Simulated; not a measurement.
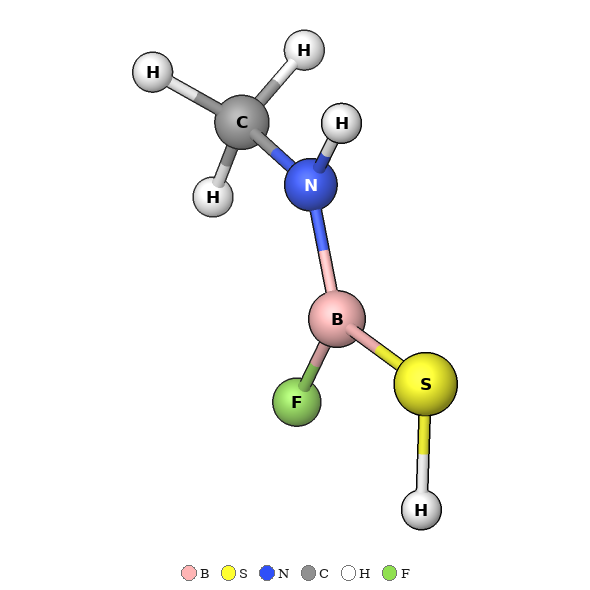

Every bond is drawn as one stick, whatever its order.

What is the molecular formula?

CH5BFNS, 10 atoms: 1 carbon, 5 hydrogen, 1 boron, 1 fluorine, 1 nitrogen and 1 sulfur.

How many atoms are distinct by symmetry?

9: 1 B, 1 S, 1 N, 1 C, 1 H, 1 F, 1 H, 2 H, 1 H.

Count the bonded pairs by element.

3 C–H, 1 B–S, 1 N–H, 1 C–N, 1 B–N, 1 B–F, 1 S–H. Sticks follow a distance rule.

What is the point group of this geometry?

Cs.

The parts below concern this one geometry. Atoms keep their numbers from picture to picture. Computed geometry: PBE0-D4/def2-TZVP optimisation.

**Vibrations**

Harmonic vibrations computed with RKS PBE0-D4/def2-TZVP at a stationary point of the same level.

List the wavenumbers.

24 modes: 122, 130, 199, 233, 306, 424, 570, 583, 711, 804, 1053, 1109, 1148, 1218, 1390, 1464, 1492, 1496, 1572, 2733, 3038, 3091, 3155, 3651 cm⁻¹.

**Dipole moment**

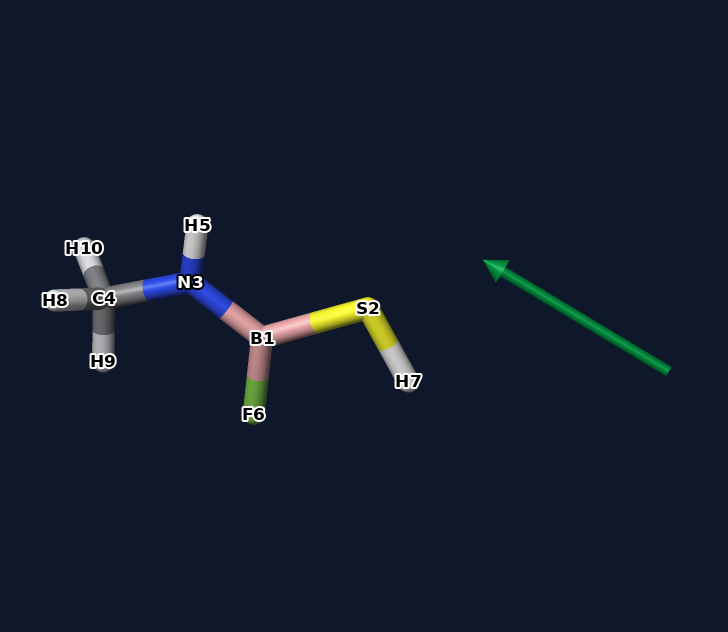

The arrow beside the molecule shows the direction of the dipole moment, from the negative to the positive end (its length means nothing). Method: RKS PBE0-D4/def2-TZVP.

How large is the dipole moment?

1.84 D; it points from the side of H7 to the side of H8, H10 (the outermost atoms at the two ends).

**Electronic properties**

Method: RKS PBE0-D4/def2-TZVPP.

Predict the main results.

- HOMO energy (Kohn–Sham orbital): −7.09 eV
- LUMO energy (Kohn–Sham orbital): 0.54 eV
- HOMO–LUMO gap: 7.62 eV
- dispersion correction: −15.2 kJ/mol

Wall-clock times with 10 atoms in the input: PBE0-D4/def2-TZVPP, 2.3 s; PBE0-D4/def2-TZVP, 59 s; PBE0-D4/def2-TZVP vibrational analysis, 1.9 min. They ran on 4 threads of Arm Neoverse V1. Launch command: `dft run in.yaml --threads 4 --pin off --events-out ev --progress --plain --max-ram 9574MiB`. This isn't a like-for-like benchmark. The hosts were shared with other jobs. The program was a development build.
